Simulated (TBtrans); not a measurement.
# Conductance against thickness: layers of Au in Al(111), on the host's sites

Runs of layers of Au in Al(111), on the host's sites, by LDA in SIESTA and TBtrans, DZP basis; each point is a run of its own. The atoms stand where they were built, without relaxation. Spin–orbit coupling is left out. Both spins are treated alike.

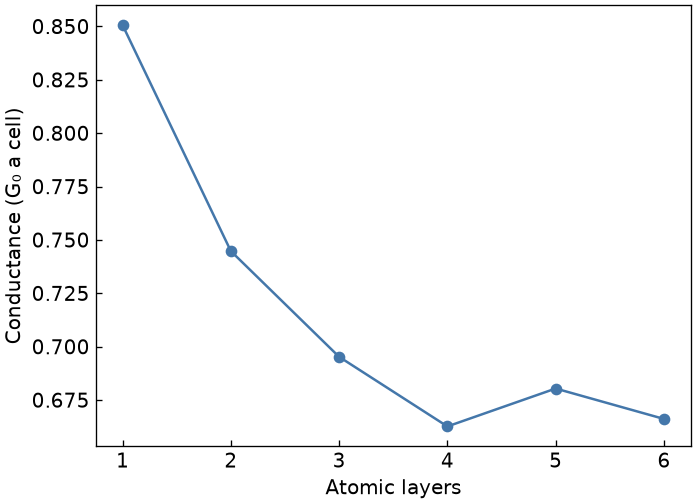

With one layer the conductance is 0.851 G₀ a cell, with six it is 0.666. In the plane the film is squeezed or stretched to the host's lattice.

Unless a measurement is named, the values are calculated.

Measured cost of this study's runs, whether or not they are used above (TBtrans, transmission, LDA, k-mesh 10×10×2, basis DZP, transverse mesh 18×18), all on 4 MPI ranks of Arm Neoverse V2, shared host:

| formula | atoms | wall time |
| --- | --- | --- |
| Al14Au | 15 | 23 s |
| Al13Au2 | 15 | 24 s |
| Al4Au | 15 | 23 s |
| Al7Au2 | 18 | 27 s |
| Al13Au5 | 18 | 26 s |
| Al2Au | 18 | 25 s |

Each time is that of one step. Some steps read the files of earlier runs, which need not all be listed here.
